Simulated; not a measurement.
**CH$_{4}$Si: geometry relaxation**

The run: geometry relaxation of CH$_{4}$Si. Method and program: B3LYP/def2-SVP, RKS.

Figures and captions count atoms from 1; the log counts them from 0 in places.

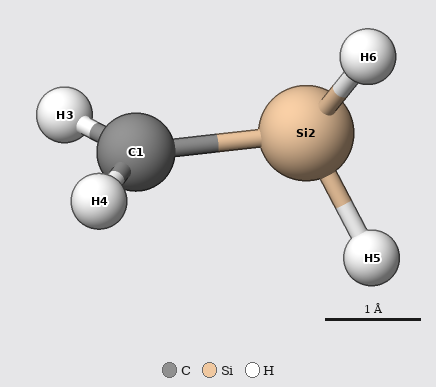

*The structure as given in the input (ball-and-stick view, seen at a tilt; atoms are numbered from 1 in the order of the input).*

Bond lengths as drawn: C–H 1.09 Å, C–Si 1.83 Å and H–Si 1.49 Å.

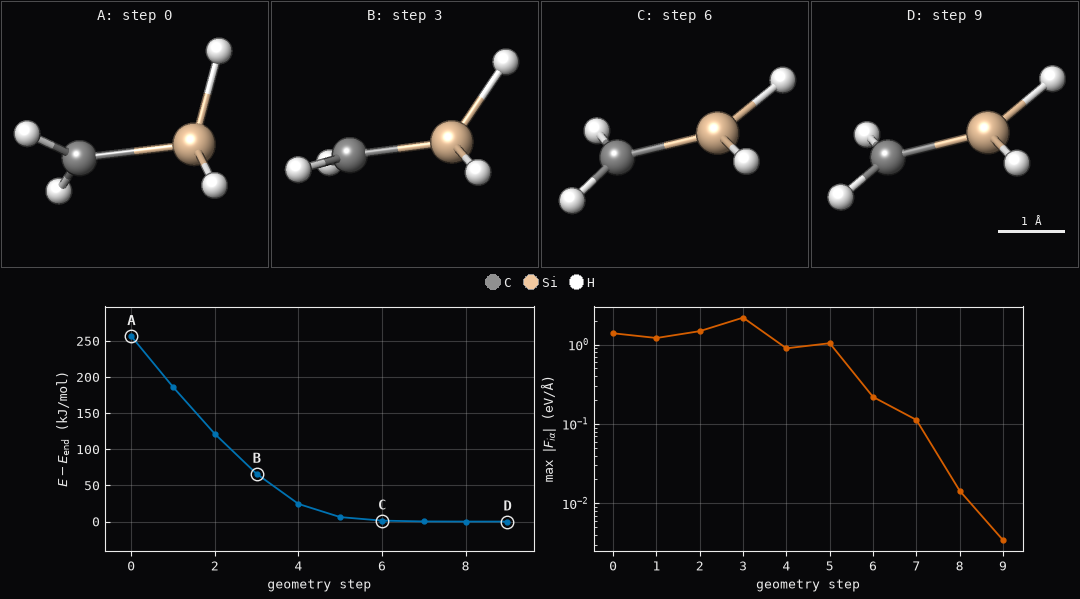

*Frames of the relaxation (ball-and-stick view, seen at a tilt) above the curves, on which the letters mark them (the first geometry is step 0 here and step 1 in the log).*

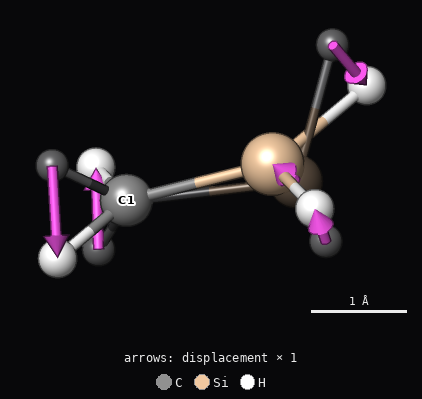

*Start (faint) and end (solid) with the displacements as pink arrows, at true length (ball-and-stick view, seen at a tilt). The two geometries are laid on each other by the best rigid fit.*

The energy falls by 256.7 kJ/mol in 9 geometry steps. Largest force component: 1.4 eV/Å at the start, 0.0034 eV/Å at the end. H4 moves most after the best rigid fit: 0.98 Å. Largest moves by element: H 0.98 Å, Si 0.40 Å, C 0.06 Å. Distances before and after: C1–Si2 1.828 → 1.710 Å, C1–H3 1.085 → 1.094 Å. Among the angles that change: C1–Si2–H5 111.6° → 122.6°, H5–Si2–H6 109.0° → 114.6°. (Atoms are counted from 1 in the order of the input.)

These pictures come from the run below.

Input file
```yaml
crystal:
  periodic: [false, false, false]
  atoms:
    - {symbol: C, position_ang: [-0.871900, 0.281100, -0.615800]}
    - {symbol: Si, position_ang: [0.588600, -0.157300, 0.392500]}
    - {symbol: H, position_ang: [-1.536000, -0.466000, -1.038500]}
    - {symbol: H, position_ang: [-1.136000, 1.310700, -0.837900]}
    - {symbol: H, position_ang: [0.509900, 0.430600, 1.755300]}
    - {symbol: H, position_ang: [1.854000, 0.282500, -0.251700]}
basis:
  gaussian: {orbitals: def2-SVP}
magnetization: {spin_polarized: false, initial_magnetization: 0}
hamiltonian: {xc: {name: B3LYP}}
relax: {}
```

Command:
```bash
dft run input.yaml --threads 1 --pin off --max-ram 3480MiB --events-out events.jsonl --progress --plain --runs-dir runs
```

Log
```
The last accepted step is kept in runs//last_step.txt (removed where the run ends without a failure and the disk answers)
Functional definition: B3LYP
  name "B3LYP"
  parameter a0 = 0.2
  parameter ax = 0.72
  parameter ac = 0.81
  exchange = (1 - a0 - ax)*slater_x + ax*b88_x + a0*exact_x
  correlation = (1 - ac)*vwn_rpa_c + ac*lyp_c
558 factors; integrals over basis functions are off by at most 3.1e-4 eV
mean field evaluation 1: about -8961.9208 eV, gradient 5.9e1 eV
mean field evaluation 2: about -8932.6115 eV, gradient 9.8e1 eV
mean field evaluation 4: about -8964.0387 eV, gradient 4.1e1 eV
mean field evaluation 8: about -8970.4437 eV, gradient 1.7e1 eV
mean field -8972.74976789 eV, -329.7424720218 hartree, gradient 4.1e-5 eV, S^2 0.000000; 0 other end points of the search recorded, 0 dependent functions left out
the calculation of the forces begins
reference -8972.74997850 eV, -329.7424797614 hartree; 12, 12 occupied and 40, 40 virtual orbitals, 558 factors
relax step   1: F+E_penalty+E_count = -8972.74976789 eV  Δ(F+E_penalty+E_count) = +0.000e0 eV  max|allowed force component| = 1.387e0 eV/Å  Δτ_max = 0.0000 Å  (38 SCF iters, accepted)
these checks for a lower state are left out or cut short: starts, cluster_reference, orbital_swaps, neighbouring_geometries, increment
558 factors; integrals over basis functions are off by at most 3.5e-4 eV
mean field evaluation 16: about -8973.4801 eV, gradient 2.0e-1 eV
mean field -8973.47932987 eV, -329.7692829299 hartree, gradient 5.5e-6 eV, S^2 0.000000; 0 other end points of the search recorded, 0 dependent functions left out
the calculation of the forces begins
reference -8973.47953911 eV, -329.7692906194 hartree; 12, 12 occupied and 40, 40 virtual orbitals, 558 factors
relax step   2: F+E_penalty+E_count = -8973.47932987 eV  Δ(F+E_penalty+E_count) = -7.296e-1 eV  max|allowed force component| = 1.209e0 eV/Å  Δτ_max = 0.1953 Å  (28 SCF iters, accepted)
these checks for a lower state are left out or cut short: starts, cluster_reference, orbital_swaps, neighbouring_geometries, increment
558 factors; integrals over basis functions are off by at most 3.6e-4 eV
mean field -8974.15253260 eV, -329.7940226739 hartree, gradient 1.9e-5 eV, S^2 0.000000; 0 other end points of the search recorded, 0 dependent functions left out
the calculation of the forces begins
reference -8974.15273656 eV, -329.7940301693 hartree; 12, 12 occupied and 40, 40 virtual orbitals, 558 factors
relax step   3: F+E_penalty+E_count = -8974.15253260 eV  Δ(F+E_penalty+E_count) = -6.732e-1 eV  max|allowed force component| = 1.475e0 eV/Å  Δτ_max = 0.1950 Å  (27 SCF iters, accepted)
these checks for a lower state are left out or cut short: starts, cluster_reference, orbital_swaps, neighbouring_geometries, increment
558 factors; integrals over basis functions are off by at most 3.3e-4 eV
mean field evaluation 32: about -8974.7259 eV, gradient 3.2e-3 eV
mean field -8974.72594472 eV, -329.8150951806 hartree, gradient 2.5e-5 eV, S^2 0.000000; 0 other end points of the search recorded, 0 dependent functions left out
the calculation of the forces begins
reference -8974.72614799 eV, -329.8151026508 hartree; 12, 12 occupied and 40, 40 virtual orbitals, 558 factors
relax step   4: F+E_penalty+E_count = -8974.72594472 eV  Δ(F+E_penalty+E_count) = -5.734e-1 eV  max|allowed force component| = 2.183e0 eV/Å  Δτ_max = 0.1950 Å  (26 SCF iters, accepted)
these checks for a lower state are left out or cut short: starts, cluster_reference, orbital_swaps, neighbouring_geometries, increment
558 factors; integrals over basis functions are off by at most 2.9e-4 eV
mean field -8975.15726884 eV, -329.8309460499 hartree, gradient 1.8e-5 eV, S^2 0.000000; 0 other end points of the search recorded, 0 dependent functions left out
the calculation of the forces begins
reference -8975.15747143 eV, -329.8309534947 hartree; 12, 12 occupied and 40, 40 virtual orbitals, 558 factors
relax step   5: F+E_penalty+E_count = -8975.15726884 eV  Δ(F+E_penalty+E_count) = -4.313e-1 eV  max|allowed force component| = 8.960e-1 eV/Å  Δτ_max = 0.1974 Å  (25 SCF iters, accepted)
these checks for a lower state are left out or cut short: starts, cluster_reference, orbital_swaps, neighbouring_geometries, increment
558 factors; integrals over basis functions are off by at most 3.2e-4 eV
mean field -8975.34646917 eV, -329.8378990336 hartree, gradient 6.2e-6 eV, S^2 0.000000; 0 other end points of the search recorded, 0 dependent functions left out
the calculation of the forces begins
reference -8975.34666828 eV, -329.8379063509 hartree; 12, 12 occupied and 40, 40 virtual orbitals, 558 factors
relax step   6: F+E_penalty+E_count = -8975.34646917 eV  Δ(F+E_penalty+E_count) = -1.892e-1 eV  max|allowed force component| = 1.039e0 eV/Å  Δτ_max = 0.1966 Å  (26 SCF iters, accepted)
these checks for a lower state are left out or cut short: starts, cluster_reference, orbital_swaps, neighbouring_geometries, increment
558 factors; integrals over basis functions are off by at most 3.7e-4 eV
mean field -8975.39694641 eV, -329.8397540379 hartree, gradient 7.4e-5 eV, S^2 0.000000; 0 other end points of the search recorded, 0 dependent functions left out
the calculation of the forces begins
reference -8975.39714575 eV, -329.8397613635 hartree; 12, 12 occupied and 40, 40 virtual orbitals, 558 factors
relax step   7: F+E_penalty+E_count = -8975.39694641 eV  Δ(F+E_penalty+E_count) = -5.048e-2 eV  max|allowed force component| = 2.187e-1 eV/Å  Δτ_max = 0.1382 Å  (22 SCF iters, accepted)
these checks for a lower state are left out or cut short: starts, cluster_reference, orbital_swaps, neighbouring_geometries, increment
558 factors; integrals over basis functions are off by at most 3.4e-4 eV
mean field -8975.40856565 eV, -329.8401810373 hartree, gradient 2.2e-5 eV, S^2 0.000000; 0 other end points of the search recorded, 0 dependent functions left out
the calculation of the forces begins
reference -8975.40876367 eV, -329.8401883144 hartree; 12, 12 occupied and 40, 40 virtual orbitals, 558 factors
relax step   8: F+E_penalty+E_count = -8975.40856565 eV  Δ(F+E_penalty+E_count) = -1.162e-2 eV  max|allowed force component| = 1.124e-1 eV/Å  Δτ_max = 0.0672 Å  (21 SCF iters, accepted)
these checks for a lower state are left out or cut short: starts, cluster_reference, orbital_swaps, neighbouring_geometries, increment
558 factors; integrals over basis functions are off by at most 3.5e-4 eV
mean field evaluation 64: about -8975.4103 eV, gradient 7.3e-6 eV
mean field -8975.41031708 eV, -329.8402454011 hartree, gradient 7.3e-6 eV, S^2 0.000000; 0 other end points of the search recorded, 0 dependent functions left out
the calculation of the forces begins
reference -8975.41051493 eV, -329.8402526721 hartree; 12, 12 occupied and 40, 40 virtual orbitals, 558 factors
relax step   9: F+E_penalty+E_count = -8975.41031708 eV  Δ(F+E_penalty+E_count) = -1.751e-3 eV  max|allowed force component| = 1.438e-2 eV/Å  Δτ_max = 0.0183 Å  (22 SCF iters, accepted)
these checks for a lower state are left out or cut short: starts, cluster_reference, orbital_swaps, neighbouring_geometries, increment
558 factors; integrals over basis functions are off by at most 3.5e-4 eV
mean field -8975.41033848 eV, -329.8402461874 hartree, gradient 4.0e-5 eV, S^2 0.000000; 0 other end points of the search recorded, 0 dependent functions left out
the calculation of the forces begins
reference -8975.41053635 eV, -329.8402534593 hartree; 12, 12 occupied and 40, 40 virtual orbitals, 558 factors
relax step  10: F+E_penalty+E_count = -8975.41033848 eV  Δ(F+E_penalty+E_count) = -2.140e-5 eV  max|allowed force component| = 3.440e-3 eV/Å  Δτ_max = 0.0040 Å  (17 SCF iters, accepted)
558 factors; integrals over basis functions are off by at most 3.5e-4 eV
mean field -8975.41033848 eV, -329.8402461874 hartree, gradient 4.0e-5 eV, S^2 0.000000; 1 other end points of the search recorded, 0 dependent functions left out
the calculation of the forces begins
reference -8975.41053635 eV, -329.8402534593 hartree; 12, 12 occupied and 40, 40 virtual orbitals, 558 factors
Total energy: -8975.41053635 eV, -329.8402534593 hartree
Atom 0 at    -0.883463     0.327260    -0.592224 Å, force     0.001652    -0.000024     0.000572 eV/Å
Atom 1 at     0.563516     0.240162     0.315752 Å, force    -0.003440     0.002296     0.001240 eV/Å
Atom 2 at    -0.991995    -0.163058    -1.563971 Å, force    -0.000880    -0.000139    -0.000855 eV/Å
Atom 3 at    -1.760253     0.877347    -0.238184 Å, force     0.001310    -0.001527    -0.001266 eV/Å
Atom 4 at     0.721148     0.900812     1.633429 Å, force     0.001790     0.000229     0.001760 eV/Å
Atom 5 at     1.759646    -0.500924    -0.150903 Å, force    -0.000433    -0.000836    -0.001450 eV/Å
Dipole moment:     0.103325    -0.006392     0.064501 e Å
```

Trajectory as extended XYZ (Å, eV, eV/Å), 10 frames, from step=1 to step=10
```
6
Properties=species:S:1:pos:R:3:forces:R:3 step=1 energy=-8972.74977
C    -0.8719    0.2811   -0.6158    0.9780  -0.7662  -0.5256
Si    0.5886   -0.1573    0.3925   -1.0594   0.8257   0.0955
H    -1.5360   -0.4660   -1.0385    0.3026  -0.2067  -1.0028
H    -1.1360    1.3107   -0.8379   -1.0301   0.5014   1.3868
H     0.5099    0.4306    1.7553    0.4566   0.7430   0.2393
H     1.8540    0.2825   -0.2517    0.3524  -1.0972  -0.1931
6
Properties=species:S:1:pos:R:3:forces:R:3 step=2 energy=-8973.47933
C    -0.8297    0.2708   -0.6995    0.4881   0.8115   0.5228
Si    0.5575   -0.1110    0.4169   -0.7748   0.9117  -0.7391
H    -1.4843   -0.4798   -1.1413    0.3741  -0.0189  -0.9479
H    -1.2533    1.3202   -0.6820   -0.4090  -1.2089   0.9805
H     0.5441    0.5236    1.7687    0.2797   0.6000   0.0038
H     1.8743    0.1579   -0.2589    0.0419  -1.0953   0.1798
6
Properties=species:S:1:pos:R:3:forces:R:3 step=3 energy=-8974.15253
C    -0.8342    0.2884   -0.6945   -0.0614   0.6349   0.7113
Si    0.5330   -0.0429    0.4126   -0.3235   0.8695  -0.9529
H    -1.3927   -0.4674   -1.2810    0.6916   0.5358  -0.4413
H    -1.3758    1.2767   -0.5367   -0.1207  -1.4751   0.4877
H     0.5788    0.6247    1.7534    0.1669   0.3946  -0.1934
H     1.8996    0.0021   -0.2500   -0.3528  -0.9597   0.3887
6
Properties=species:S:1:pos:R:3:forces:R:3 step=4 energy=-8974.72595
C    -0.8361    0.3044   -0.6345   -2.1808   0.1825  -1.2813
Si    0.4925    0.0573    0.3667    2.1831   0.3546   0.4958
H    -1.2509   -0.4185   -1.3997    0.7802   1.1057   0.3459
H    -1.4861    1.1924   -0.3998   -0.0449  -1.1831   0.1896
H     0.5985    0.7175    1.7089    0.0708   0.1991  -0.2704
H     1.8907   -0.1716   -0.2377   -0.8085  -0.6589   0.5204
6
Properties=species:S:1:pos:R:3:forces:R:3 step=5 energy=-8975.15727
C    -0.8821    0.3239   -0.6320    0.2912  -0.2454   0.1724
Si    0.5481    0.1531    0.3539    0.1131   0.0723  -0.8731
H    -1.1659   -0.3303   -1.4933    0.4419   0.7290   0.3984
H    -1.6284    1.0799   -0.3220   -0.0350  -0.5979   0.0698
H     0.6394    0.7949    1.6981    0.0849   0.1269  -0.2378
H     1.8976   -0.3399   -0.2008   -0.8960  -0.0849   0.4703
6
Properties=species:S:1:pos:R:3:forces:R:3 step=6 energy=-8975.34647
C    -0.8669    0.3436   -0.6207   -0.8451   0.0094  -0.1195
Si    0.5453    0.2052    0.3212    1.0393  -0.2563  -0.1077
H    -1.0534   -0.2209   -1.5564    0.1212   0.4248   0.3542
H    -1.7189    0.9411   -0.2163    0.4412  -0.4616  -0.3406
H     0.6641    0.8857    1.6396    0.0473  -0.0120  -0.1137
H     1.8384   -0.4730   -0.1636   -0.8040   0.2956   0.3273
6
Properties=species:S:1:pos:R:3:forces:R:3 step=7 energy=-8975.39695
C    -0.8910    0.3319   -0.5968    0.0771  -0.0041   0.1065
Si    0.5540    0.2380    0.3170    0.1268   0.0090   0.0565
H    -0.9535   -0.1311   -1.5889   -0.1676   0.0132   0.1261
H    -1.7817    0.8407   -0.2051    0.1010  -0.0189  -0.2187
H     0.7376    0.9361    1.6213   -0.0494  -0.1316  -0.0886
H     1.7432   -0.5339   -0.1437   -0.0880   0.1324   0.0182
6
Properties=species:S:1:pos:R:3:forces:R:3 step=8 energy=-8975.40857
C    -0.8865    0.3267   -0.5943   -0.0359   0.0068  -0.0229
Si    0.5606    0.2395    0.3145    0.0318   0.0018   0.0186
H    -0.9926   -0.1790   -1.5627   -0.0294   0.1053   0.1084
H    -1.7562    0.8937   -0.2375    0.0717  -0.1124  -0.0809
H     0.7192    0.8921    1.6376   -0.0068   0.0104  -0.0283
H     1.7641   -0.4914   -0.1537   -0.0313  -0.0118   0.0052
6
Properties=species:S:1:pos:R:3:forces:R:3 step=9 energy=-8975.41032
C    -0.8832    0.3276   -0.5914   -0.0144   0.0021  -0.0080
Si    0.5631    0.2408    0.3173    0.0002  -0.0022  -0.0069
H    -0.9889   -0.1631   -1.5638   -0.0013   0.0046   0.0118
H    -1.7619    0.8764   -0.2394    0.0095  -0.0047  -0.0043
H     0.7228    0.9018    1.6347    0.0022  -0.0025   0.0009
H     1.7567   -0.5018   -0.1535    0.0037   0.0029   0.0065
6
Properties=species:S:1:pos:R:3:forces:R:3 step=10 energy=-8975.41034
C    -0.8835    0.3273   -0.5922    0.0017   0.0000   0.0006
Si    0.5635    0.2402    0.3158   -0.0034   0.0023   0.0012
H    -0.9920   -0.1631   -1.5640   -0.0009  -0.0001  -0.0009
H    -1.7603    0.8773   -0.2382    0.0013  -0.0015  -0.0013
H     0.7211    0.9008    1.6334    0.0018   0.0002   0.0018
H     1.7596   -0.5009   -0.1509   -0.0004  -0.0008  -0.0014
```

Key numbers

- outcome: converged
- total energy: −329.840253 hartree
- basis functions: 52
- largest force: 0.004 eV/Å
- SCF solution under orbital rotations: stable
- dipole moment: 0.59 D
- hardware: 1 thread of Arm Neoverse V1, 24 GiB of memory available, shared host
- wall time: 12 s
- peak memory: 0.1 GiB
